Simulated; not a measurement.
# Calculations on Hf30BiO64

## 1. Relaxation

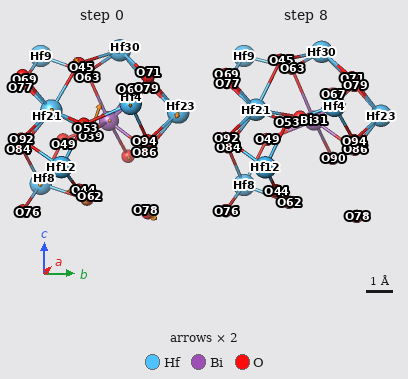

The structure of a defect cell of composition Hf30BiO64 (cell charge −1) before (left) and after (right) a relaxation, at one scale. The orange arrows give the displacements, magnified 2 times.

Style: ball-and-stick. Shown: the atoms within 4.2 Å of the atom that moves most (axes of the cell of the calculation (origin shifted)), from a free direction.

All numbers below come from an electronic-structure code, DFT, PBEsol, PAW, plane waves. (plane-wave cutoff 420 eV; k-point mesh 1 × 1 × 1; mesh shifted by (0.25, 0.25, 0.25); no spin polarisation; atoms relaxed in a fixed cell; force threshold 0.03 eV/Å; at most 80 steps)

> Describe what moved and what it gained.

After 8 geometry steps the energy has fallen by 3.184 eV per cell of the calculation. Largest force component: 3 eV/Å at the start, 0.015 eV/Å at the end. The atom that moves furthest is O39 (0.61 Å along [1 1 3]). Largest moves by element: O 0.61 Å, Hf 0.16 Å, Bi 0.07 Å. The cell stays as it was. Among the contacts that change: Hf23–O86 2.277 → 2.147 Å, Bi31–O63 2.126 → 2.252 Å, Hf4–O94 2.197 → 2.092 Å, Hf23–O94 2.164 → 2.060 Å. Bond angles that change, for instance: Hf21–O39–Bi31 128.1° → 135.4°, Hf30–O63–Bi31 105.4° → 98.5°, Hf4–O53–Hf12 126.8° → 122.4°.

Limits of the set-up: the cell is charged, on a uniform background, and energies carry no finite-size correction.

## 2. Relaxation

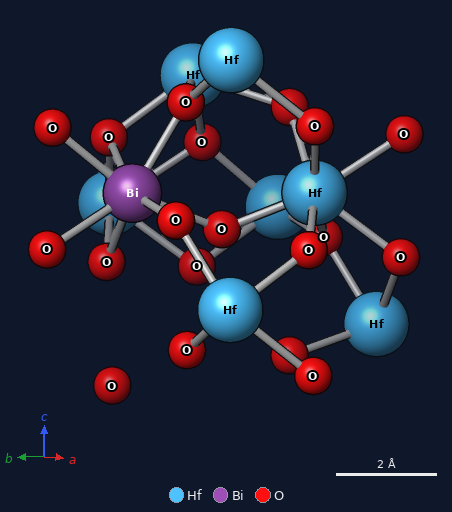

A defect cell of composition Hf$_{30}$BiO$_{64}$ (cell charge −2), before the relaxation. The picture is a ball-and-stick view of the atoms within 4.2 Å of the atom that moves most (axes of the cell of the calculation (origin shifted)), seen from a free direction.

Method: DFT, PBEsol, PAW, plane waves.

Set-up: plane-wave cutoff 420 eV; k-point mesh 1 × 1 × 1; mesh shifted by (0.25, 0.25, 0.25); collinear spin; atoms relaxed in a fixed cell; force threshold 0.03 eV/Å; at most 80 steps.

```
CELL_PARAMETERS angstrom
10.45658 0.00000 0.00000
0.00000 10.03455 0.00000
0.00000 0.00000 10.08314
ATOMIC_POSITIONS crystal
Hf 0.01689 0.13419 0.11829
Hf 0.01767 0.13249 0.62762
Hf 0.01454 0.63693 0.12094
Hf 0.01650 0.63855 0.62629
Hf 0.51452 0.13555 0.12437
Hf 0.51858 0.13624 0.62704
Hf 0.51850 0.63424 0.12035
Hf 0.48168 0.36607 0.37424
Hf 0.48460 0.36563 0.87620
Hf 0.48140 0.86589 0.37115
Hf 0.48501 0.86717 0.87431
Hf 0.97975 0.36972 0.37728
Hf 0.98354 0.36656 0.87450
Hf 0.98636 0.86633 0.37114
Hf 0.98343 0.86792 0.87466
Hf 0.26692 0.36745 0.12437
Hf 0.26845 0.36356 0.62096
Hf 0.26654 0.86980 0.12409
Hf 0.26674 0.86565 0.62104
Hf 0.76841 0.36612 0.12309
Hf 0.76275 0.36362 0.62697
Hf 0.76803 0.86512 0.12307
Hf 0.76546 0.86664 0.62779
Hf 0.23813 0.13356 0.36926
Hf 0.23421 0.13309 0.87404
Hf 0.23471 0.63175 0.37385
Hf 0.23083 0.63385 0.87413
Hf 0.73301 0.13631 0.37123
Hf 0.73562 0.13437 0.87536
Hf 0.73211 0.64057 0.87239
Bi 0.51546 0.63084 0.62197
O 0.17972 0.03796 0.05712
O 0.18199 0.03378 0.55516
O 0.18394 0.53521 0.05540
O 0.18430 0.53110 0.55524
O 0.68328 0.03331 0.05239
O 0.68126 0.03531 0.55696
O 0.68232 0.53309 0.04962
O 0.68359 0.53355 0.55610
O 0.31829 0.46290 0.30681
O 0.31995 0.46804 0.80295
O 0.31618 0.96749 0.30534
O 0.31579 0.96464 0.80404
O 0.81707 0.46453 0.30804
O 0.81674 0.46367 0.80666
O 0.81707 0.96250 0.30299
O 0.81676 0.96652 0.80496
O 0.43420 0.46592 0.05358
O 0.43102 0.46257 0.55468
O 0.43498 0.96560 0.05618
O 0.43536 0.96456 0.55688
O 0.93155 0.46588 0.05408
O 0.93439 0.46565 0.55306
O 0.93667 0.96616 0.05328
O 0.93399 0.96337 0.55562
O 0.06911 0.03805 0.30539
O 0.06773 0.03358 0.80648
O 0.06367 0.53512 0.30491
O 0.06760 0.53758 0.80615
O 0.56680 0.03496 0.30338
O 0.56843 0.03511 0.80624
O 0.56865 0.53568 0.30614
O 0.56624 0.53670 0.80340
O 0.38039 0.23088 0.24853
O 0.38226 0.23061 0.74954
O 0.38538 0.73282 0.25058
O 0.38423 0.73150 0.74960
O 0.88279 0.23133 0.24960
O 0.88325 0.23071 0.74645
O 0.88448 0.73080 0.24628
O 0.88568 0.72842 0.75182
O 0.13573 0.26976 0.25381
O 0.12878 0.26853 0.75001
O 0.13114 0.77061 0.24919
O 0.13173 0.76985 0.75140
O 0.63110 0.27084 0.24704
O 0.63440 0.26924 0.74842
O 0.63441 0.76680 0.24870
O 0.63158 0.77317 0.74730
O 0.11726 0.26860 0.50051
O 0.11758 0.27065 0.99965
O 0.11527 0.76942 0.49903
O 0.11840 0.76912 0.99822
O 0.61354 0.26955 0.49848
O 0.61456 0.26976 0.99970
O 0.61641 0.76777 0.49579
O 0.61622 0.76800 0.99921
O 0.36771 0.22834 0.50478
O 0.36907 0.23195 0.00068
O 0.36526 0.73097 0.50359
O 0.36868 0.73089 0.00106
O 0.86801 0.22811 0.49825
O 0.86691 0.23250 0.00390
O 0.86858 0.72974 0.50100
O 0.87129 0.73320 0.99559
```

**Where does the relaxation end?**

The atom that moves furthest is O39 (0.58 Å along [1 1 3]). By element the largest moves are O 0.58 Å, Hf 0.17 Å, Bi 0.09 Å. The lattice vectors keep their values. Among the contacts that change: Hf23–O86 2.277 → 2.139 Å, Bi31–O63 2.126 → 2.256 Å, Hf4–O94 2.197 → 2.075 Å, Hf8–O62 2.048 → 1.940 Å. Among the angles between lasting bonds that change: Hf21–O39–Bi31 128.1° → 136.4°, Hf30–O63–Bi31 105.4° → 98.4°, Hf4–O53–Hf12 126.8° → 121.8°. Over 8 geometry steps the energy falls by 4.004 eV per cell of the calculation. The largest force component goes from 3.5 to 0.02 eV/Å. The run took 15 s on 1 × NVIDIA GB200 with 8 threads of Arm Neoverse-V2, peak memory 2.3 GiB.

Step by step:

| step | E − E(0), meV/atom | largest force component, eV/Å |
| --- | --- | --- |
| 0 | 0.00 | 3.4934 |
| 1 | -36.73 | 0.7261 |
| 2 | -39.95 | 0.4374 |
| 3 | -40.59 | 0.9437 |
| 4 | -41.42 | 0.5578 |
| 5 | -41.97 | 0.1617 |
| 6 | -42.03 | 0.1341 |
| 7 | -42.11 | 0.1430 |
| 8 | -42.15 | 0.0199 |

The end point in the same view:

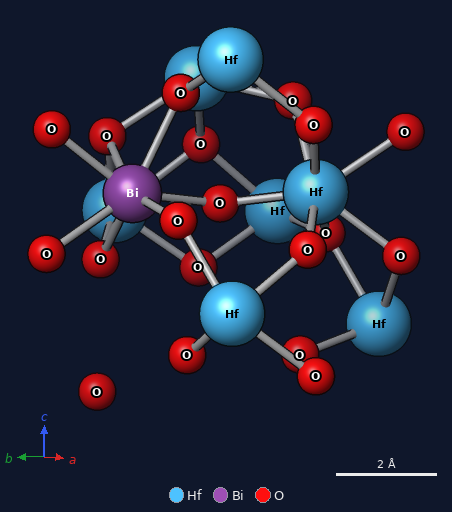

Limits of the set-up: the cell is charged, on a uniform background, and energies carry no finite-size correction.

## 3. Defect

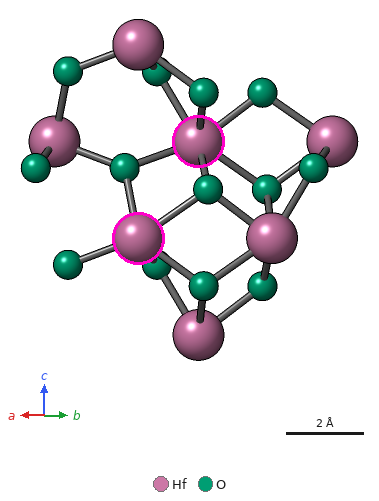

Perfect HfO2. A ball-and-stick model of the atoms within 4.6 Å of one point, in a slice 3.4 Å thick across the line of sight, seen along [110].

Method: DFT, PBEsol, PAW, plane waves. Settings: plane-wave cutoff 420 eV; k-point mesh 1 × 1 × 1; mesh shifted by (0.25, 0.25, 0.25); collinear spin. Fermi-Dirac smearing of 0.01 eV. A uniform background neutralises the charged cell. The axes drawn are those of the host's conventional cell.

A hafnium atom is replaced by bismuth and a hafnium atom is taken out (a vacancy), the two sites 3.4 Å apart at the ringed places, in charge state −2. The supercell has 96 sites, and the atoms are relaxed at the host's cell.

Predict the relaxed surroundings of the defect.

Answer. In the host the Hf atom has 7 O at 2.03 to 2.22 Å; the Bi atom ends with 7 O at 2.05 to 2.30 Å. Around the empty Hf site the host had 7 O at 2.03 to 2.22 Å; after relaxation the nearest atoms are 7 O at 2.23 to 2.56 Å. Of the host's atoms, an oxygen atom moves furthest from its site, by 0.59 Å. The Bi atom itself moves 0.07 Å from where it was put. The cell's net moment is 1.00 μB.

The relaxed defect, seen from the same direction:

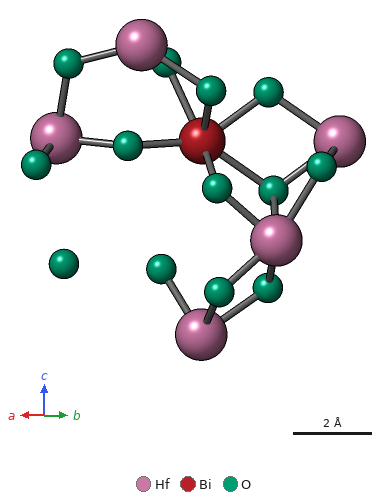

Limits of the set-up: the cell is charged, on a uniform background, and energies carry no finite-size correction.

## 4. Defect

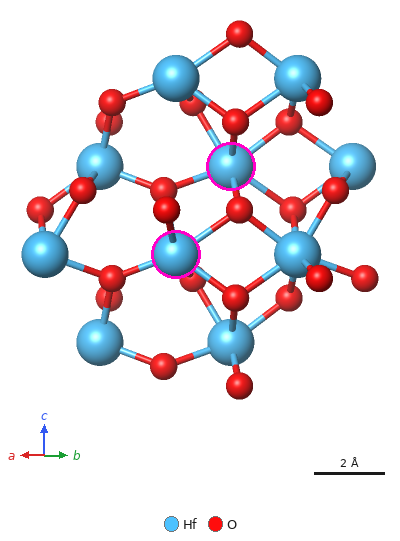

Perfect HfO2. The picture is a ball-and-stick view of the atoms within 5.4 Å of one point, in a slice 5.0 Å thick across the line of sight, seen along [110].

Theory: DFT, PBEsol, PAW, plane waves. Settings: plane-wave cutoff 420 eV; k-point mesh 1 × 1 × 1; mesh shifted by (0.25, 0.25, 0.25); collinear spin. Fermi-Dirac smearing of 0.01 eV. The axes drawn are those of the host's conventional cell.

A hafnium atom is replaced by bismuth and a hafnium atom is taken out (a vacancy), the two sites 3.4 Å apart at the ringed places, in charge state 0. The supercell has 96 sites, and the atoms are relaxed at the host's cell.

Predict the relaxed surroundings of the defect.

Answer. In the host the Hf atom has 7 O at 2.03 to 2.22 Å; the Bi atom ends with 7 O at 2.04 to 2.29 Å. Around the empty Hf site the host had 7 O at 2.03 to 2.22 Å; after relaxation the nearest atoms are 7 O at 2.23 to 2.45 Å. Of the host's atoms, an oxygen atom moves furthest from its site, by 0.45 Å. The Bi atom itself moves 0.05 Å from where it was put. The cell's net moment is 3.00 μB.

The relaxed defect, seen from the same direction:

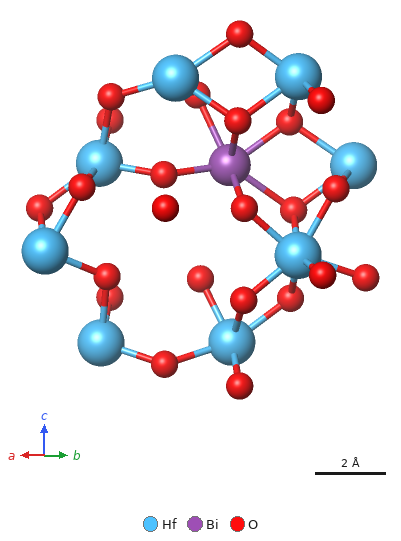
